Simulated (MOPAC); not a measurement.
**CH4FGaOSi: geometry relaxation (part 1 of 2)**

- system: CH4FGaOSi, multiplicity 3
- method: AM1, unrestricted (MOPAC 23.2.5)

The geometry was optimised with AM1.

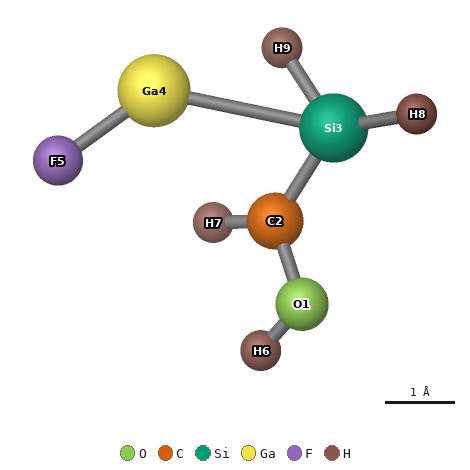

**Figure 1.** The structure as given in the input (ball-and-stick view, seen at a tilt; atoms are numbered from 1 in the order of the input). Sticks mark near contacts. Bond lengths as drawn: C–H 1.12 Å, C–O 1.36 Å, C–Si 1.65 Å, F–Ga 1.76 Å, Ga–Si 2.70 Å, H–O 0.97 Å and H–Si 1.45 to 1.49 Å.

### Input file (mol.mop)
```
AM1 CYCLES=200 GNORM=0.1 UHF TRIPLET AUX(PRECISION=6) THREADS=1
CH4FGaOSi optimise

O     -1.450422 +1    -0.922780 +1     0.888301 +1
C     -0.631483 +1    -0.161001 +1     0.108402 +1
Si     0.232568 +1    -0.816387 +1    -1.135265 +1
Ga     1.563656 +1     1.257695 +1    -0.023793 +1
F      1.475925 +1     1.951240 +1     1.593037 +1
H     -1.902995 +1    -0.352945 +1     1.531736 +1
H     -0.649546 +1     0.937875 +1     0.345932 +1
H      0.318992 +1    -2.174528 +1    -1.629762 +1
H      1.132006 +1     0.234530 +1    -1.695787 +1
```

Run as:
```bash
mopac mol.mop
```

### Log
```
MOPAC v23.2.5
AM1 CALCULATION RESULTS

 *  AM1        - The AM1 Hamiltonian to be used
 *  TRIPLET    - SPIN STATE DEFINED AS A TRIPLET
 *  UHF        - UNRESTRICTED HARTREE-FOCK CALCULATION
 *  THREADS=1  - MULTI-THREADING NOT USED
 *  CYCLES=    - DO A MAXIMUM OF 200 STEPS
 *  GNORM      - EXIT WHEN GRADIENT NORM DROPS BELOW 0.100
 *  AUX        - OUTPUT AUXILIARY INFORMATION
AM1 CYCLES=200 GNORM=0.1 UHF TRIPLET AUX(PRECISION=6) THREADS=1
 CH4FGaOSi optimise

   ATOM   CHEMICAL          X               Y               Z
  NUMBER   SYMBOL      (ANGSTROMS)     (ANGSTROMS)     (ANGSTROMS)

     1       O         -1.45042200  *  -0.92278000  *   0.88830100  *
     2       C         -0.63148300  *  -0.16100100  *   0.10840200  *
     3      Si          0.23256800  *  -0.81638700  *  -1.13526500  *
     4      Ga          1.56365600  *   1.25769500  *  -0.02379300  *
     5       F          1.47592500  *   1.95124000  *   1.59303700  *
     6       H         -1.90299500  *  -0.35294500  *   1.53173600  *
     7       H         -0.64954600  *   0.93787500  *   0.34593200  *
     8       H          0.31899200  *  -2.17452800  *  -1.62976200  *
     9       H          1.13200600  *   0.23453000  *  -1.69578700  *

          CARTESIAN COORDINATES

    NO.       ATOM           X           Y           Z

     1         O         -1.4504     -0.9228      0.8883
     2         C         -0.6315     -0.1610      0.1084
     3        Si          0.2326     -0.8164     -1.1353
     4        Ga          1.5637      1.2577     -0.0238
     5         F          1.4759      1.9512      1.5930
     6         H         -1.9030     -0.3529      1.5317
     7         H         -0.6495      0.9379      0.3459
     8         H          0.3190     -2.1745     -1.6298
     9         H          1.1320      0.2345     -1.6958

           Empirical Formula: C H4 O Si Ga F  =     9 atoms

      MOLECULAR POINT GROUP   :   C1

 TRIPLET STATE CALCULATION

          UHF CALCULATION, NO. OF ALPHA ELECTRONS =   15
                           NO. OF BETA  ELECTRONS =   13

          Geometry optimization using EF

          DIAGONAL MATRIX USED AS START HESSIAN
```

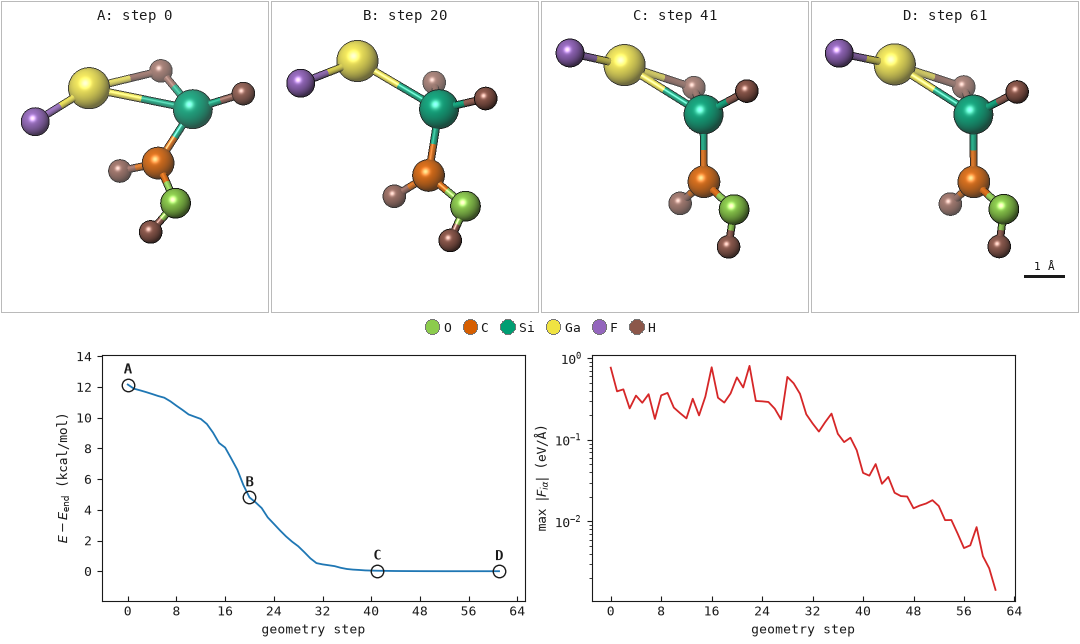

**Figure 2.** Frames of the relaxation (ball-and-stick view, seen at a tilt) above the curves, on which the letters mark them (steps are counted from 0).

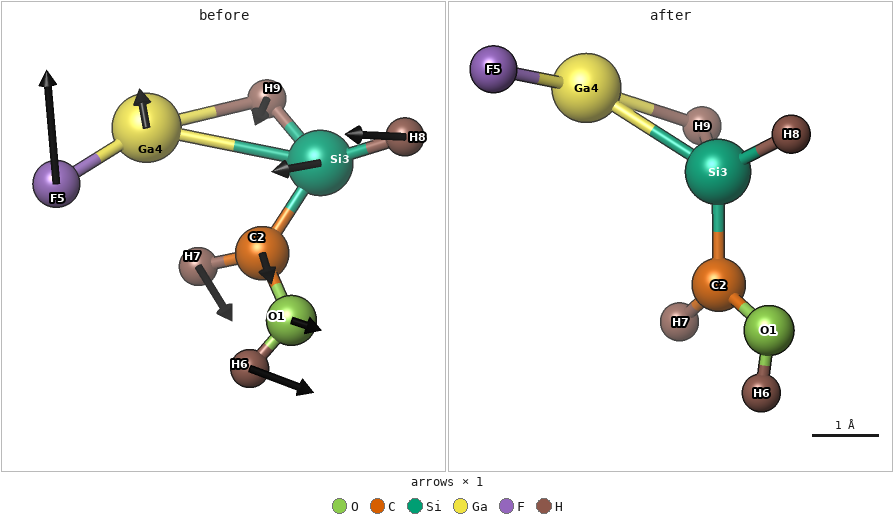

**Figure 3.** Before (left) and after (right) the relaxation, at one scale (ball-and-stick view, seen at a tilt). The black arrows give the displacements, at true length. F5 moves most after the best rigid fit: 1.78 Å. Largest moves by element: F 1.78 Å, H 1.06 Å, Si 0.81 Å, Ga 0.63 Å, C 0.52 Å, O 0.49 Å. Among the contacts that change: Si3–Ga4 2.704 → 2.425 Å, C2–Si3 1.650 → 1.727 Å, Ga4–F5 1.761 → 1.819 Å, Ga4–H9 2.007 → 2.039 Å. Among the angles that change: C2–Si3–Ga4 69.1° → 120.8°, Ga4–Si3–H8 146.2° → 121.6°, C2–Si3–H8 131.4° → 115.8°. The energy falls by 12.2 kcal/mol in 61 geometry steps. The largest force component goes from 0.77 to 0.0014 eV/Å. (Atoms are counted from 1 in the order of the input.)

```
 CYCLE:     1 TIME:   0.020 TIME LEFT:  2.00D  GRAD.:    29.904 HEAT: -62.54337
 CYCLE:     2 TIME:   0.008 TIME LEFT:  2.00D  GRAD.:    19.296 HEAT: -62.81293
 CYCLE:     3 TIME:   0.004 TIME LEFT:  2.00D  GRAD.:    19.214 HEAT: -62.92053
 CYCLE:     4 TIME:   0.004 TIME LEFT:  2.00D  GRAD.:    17.294 HEAT: -63.03656
 CYCLE:     5 TIME:   0.004 TIME LEFT:  2.00D  GRAD.:    14.640 HEAT: -63.16177
 CYCLE:     6 TIME:   0.000 TIME LEFT:  2.00D  GRAD.:    13.624 HEAT: -63.29295
 CYCLE:     7 TIME:   0.004 TIME LEFT:  2.00D  GRAD.:    17.301 HEAT: -63.40235
 CYCLE:     8 TIME:   0.004 TIME LEFT:  2.00D  GRAD.:    10.221 HEAT: -63.63767
 CYCLE:     9 TIME:   0.004 TIME LEFT:  2.00D  GRAD.:    12.653 HEAT: -63.92688
 CYCLE:    10 TIME:   0.004 TIME LEFT:  2.00D  GRAD.:    14.725 HEAT: -64.20196
 CYCLE:    11 TIME:   0.004 TIME LEFT:  2.00D  GRAD.:    11.415 HEAT: -64.49500
 CYCLE:    12 TIME:   0.000 TIME LEFT:  2.00D  GRAD.:     9.288 HEAT: -64.64263
 CYCLE:    13 TIME:   0.004 TIME LEFT:  2.00D  GRAD.:     9.178 HEAT: -64.78682
 CYCLE:    14 TIME:   0.004 TIME LEFT:  2.00D  GRAD.:    13.327 HEAT: -65.11783
 CYCLE:    15 TIME:   0.004 TIME LEFT:  2.00D  GRAD.:    11.681 HEAT: -65.67276
 CYCLE:    16 TIME:   0.004 TIME LEFT:  2.00D  GRAD.:    14.896 HEAT: -66.35298
 CYCLE:    17 TIME:   0.004 TIME LEFT:  2.00D  GRAD.:    31.551 HEAT: -66.65275
 CYCLE:    18 TIME:   0.004 TIME LEFT:  2.00D  GRAD.:    17.962 HEAT: -67.36318
 CYCLE:    19 TIME:   0.004 TIME LEFT:  2.00D  GRAD.:    21.698 HEAT: -68.09307
 CYCLE:    20 TIME:   0.004 TIME LEFT:  2.00D  GRAD.:    21.423 HEAT: -69.10111
 CYCLE:    21 TIME:   0.004 TIME LEFT:  2.00D  GRAD.:    23.874 HEAT: -69.89931
 CYCLE:    22 TIME:   0.004 TIME LEFT:  2.00D  GRAD.:    24.335 HEAT: -70.22168
 CYCLE:    23 TIME:   0.004 TIME LEFT:  2.00D  GRAD.:    36.668 HEAT: -70.59289
 CYCLE:    24 TIME:   0.000 TIME LEFT:  2.00D  GRAD.:    16.995 HEAT: -71.20354
 CYCLE:    25 TIME:   0.004 TIME LEFT:  2.00D  GRAD.:    15.128 HEAT: -71.62130
 CYCLE:    26 TIME:   0.004 TIME LEFT:  2.00D  GRAD.:    14.440 HEAT: -72.04437
 CYCLE:    27 TIME:   0.004 TIME LEFT:  2.00D  GRAD.:    12.583 HEAT: -72.44043
 CYCLE:    28 TIME:   0.000 TIME LEFT:  2.00D  GRAD.:    10.655 HEAT: -72.78510
 CYCLE:    29 TIME:   0.004 TIME LEFT:  2.00D  GRAD.:    21.763 HEAT: -73.08102
 CYCLE:    30 TIME:   0.008 TIME LEFT:  2.00D  GRAD.:    19.515 HEAT: -73.46496
 CYCLE:    31 TIME:   0.004 TIME LEFT:  2.00D  GRAD.:    16.233 HEAT: -73.86969
 CYCLE:    32 TIME:   0.008 TIME LEFT:  2.00D  GRAD.:    10.922 HEAT: -74.18046
 CYCLE:    33 TIME:   0.004 TIME LEFT:  2.00D  GRAD.:     7.159 HEAT: -74.26261
 CYCLE:    34 TIME:   0.004 TIME LEFT:  2.00D  GRAD.:     6.634 HEAT: -74.31958
 CYCLE:    35 TIME:   0.008 TIME LEFT:  2.00D  GRAD.:     6.363 HEAT: -74.37930
 CYCLE:    36 TIME:   0.004 TIME LEFT:  2.00D  GRAD.:    10.385 HEAT: -74.48730
 CYCLE:    37 TIME:   0.004 TIME LEFT:  2.00D  GRAD.:     5.502 HEAT: -74.56400
 CYCLE:    38 TIME:   0.000 TIME LEFT:  2.00D  GRAD.:     4.567 HEAT: -74.60403
 CYCLE:    39 TIME:   0.004 TIME LEFT:  2.00D  GRAD.:     4.743 HEAT: -74.62653
 CYCLE:    40 TIME:   0.004 TIME LEFT:  2.00D  GRAD.:     3.664 HEAT: -74.65529
 CYCLE:    41 TIME:   0.004 TIME LEFT:  2.00D  GRAD.:     2.435 HEAT: -74.66801
 CYCLE:    42 TIME:   0.000 TIME LEFT:  2.00D  GRAD.:     1.710 HEAT: -74.67751
 CYCLE:    43 TIME:   0.004 TIME LEFT:  2.00D  GRAD.:     2.410 HEAT: -74.68418
 CYCLE:    44 TIME:   0.000 TIME LEFT:  2.00D  GRAD.:     1.841 HEAT: -74.69015
 CYCLE:    45 TIME:   0.004 TIME LEFT:  2.00D  GRAD.:     1.582 HEAT: -74.69525
 CYCLE:    46 TIME:   0.004 TIME LEFT:  2.00D  GRAD.:     1.200 HEAT: -74.69827
 CYCLE:    47 TIME:   0.000 TIME LEFT:  2.00D  GRAD.:     1.071 HEAT: -74.70013
 CYCLE:    48 TIME:   0.004 TIME LEFT:  2.00D  GRAD.:     1.009 HEAT: -74.70226
 CYCLE:    49 TIME:   0.004 TIME LEFT:  2.00D  GRAD.:     0.876 HEAT: -74.70404
 CYCLE:    50 TIME:   0.000 TIME LEFT:  2.00D  GRAD.:     0.818 HEAT: -74.70518
 CYCLE:    51 TIME:   0.004 TIME LEFT:  2.00D  GRAD.:     0.831 HEAT: -74.70597
 CYCLE:    52 TIME:   0.004 TIME LEFT:  2.00D  GRAD.:     0.779 HEAT: -74.70662
 CYCLE:    53 TIME:   0.004 TIME LEFT:  2.00D  GRAD.:     0.619 HEAT: -74.70764
 CYCLE:    54 TIME:   0.000 TIME LEFT:  2.00D  GRAD.:     0.432 HEAT: -74.70796
 CYCLE:    55 TIME:   0.004 TIME LEFT:  2.00D  GRAD.:     0.470 HEAT: -74.70765
 CYCLE:    56 TIME:   0.004 TIME LEFT:  2.00D  GRAD.:     0.270 HEAT: -74.70824
 CYCLE:    57 TIME:   0.004 TIME LEFT:  2.00D  GRAD.:     0.247 HEAT: -74.70819
 CYCLE:    58 TIME:   0.000 TIME LEFT:  2.00D  GRAD.:     0.243 HEAT: -74.70827
 CYCLE:    59 TIME:   0.004 TIME LEFT:  2.00D  GRAD.:     0.407 HEAT: -74.70817
 CYCLE:    60 TIME:   0.004 TIME LEFT:  2.00D  GRAD.:     0.198 HEAT: -74.70855
 CYCLE:    61 TIME:   0.000 TIME LEFT:  2.00D  GRAD.:     0.121 HEAT: -74.70861
 CYCLE:    62 TIME:   0.004 TIME LEFT:  2.00D  GRAD.:     0.083 HEAT: -74.70865

     GRADIENT =  0.08333 IS LESS THAN CUTOFF =  0.10000

 -------------------------------------------------------------------------------
 AM1 CYCLES=200 GNORM=0.1 UHF TRIPLET AUX(PRECISION=6) THREADS=1
 CH4FGaOSi optimise

     GEOMETRY OPTIMISED USING EIGENVECTOR FOLLOWING (EF).
     SCF FIELD WAS ACHIEVED

                              AM1 CALCULATION

          FINAL HEAT OF FORMATION =        -74.70865 KCAL/MOL =    -312.58099 KJ/MOL

          COSMO AREA              =        140.02 SQUARE ANGSTROMS
          COSMO VOLUME            =        129.25 CUBIC ANGSTROMS

          GRADIENT NORM           =          0.08333          =       0.02778 PER ATOM
          IONIZATION POTENTIAL    =          8.841753 EV
          ALPHA SOMO LUMO (EV)    =         -8.842 -1.641
          BETA  SOMO LUMO (EV)    =         -9.877 -2.270
          NO. OF ALPHA ELECTRONS  =         15
          NO. OF BETA  ELECTRONS  =         13
          MOLECULAR WEIGHT        =        148.8609         POINT GROUP:  C1

          MOLECULAR DIMENSIONS (Angstroms)

            Atom       Atom       Distance
            H     6    F     5     6.40275
            H     8    H     7     3.52686
            H     9    H     6     2.57179

          SCF CALCULATIONS        =         66

          WALL-CLOCK TIME         =      0.238 SECONDS
          COMPUTATION TIME        =      0.227 SECONDS

   ATOM   CHEMICAL          X               Y               Z
  NUMBER   SYMBOL      (ANGSTROMS)     (ANGSTROMS)     (ANGSTROMS)

     1       O         -1.91758533  *  -1.51492923  *   0.54165367  *
     2       C         -1.36678033  *  -0.38950952  *   0.03905753  *
     3      Si          0.29630200  *  -0.46127002  *  -0.42180698  *
     4      Ga          1.74046369  *   1.46944536  *  -0.16106466  *
     5       F          2.59508817  *   2.01837526  *   1.34799552  *
     6       H         -2.83268741  *  -1.33536895  *   0.81239661  *
     7       H         -1.99474604  *   0.50911402  *  -0.00855893  *
     8       H          0.83880406  *  -1.79673617  *  -0.63791419  *
     9       H          0.62059809  *   0.48862052  *  -1.55378885  *

                             CARTESIAN COORDINATES

   1    O       -1.917585326    -1.514929226     0.541653672
   2    C       -1.366780330    -0.389509522     0.039057530
   3   Si        0.296302003    -0.461270023    -0.421806980
   4   Ga        1.740463688     1.469445363    -0.161064660
   5    F        2.595088168     2.018375258     1.347995523
   6    H       -2.832687410    -1.335368948     0.812396605
   7    H       -1.994746040     0.509114016    -0.008558927
   8    H        0.838804056    -1.796736167    -0.637914193
   9    H        0.620598088     0.488620523    -1.553788847
```
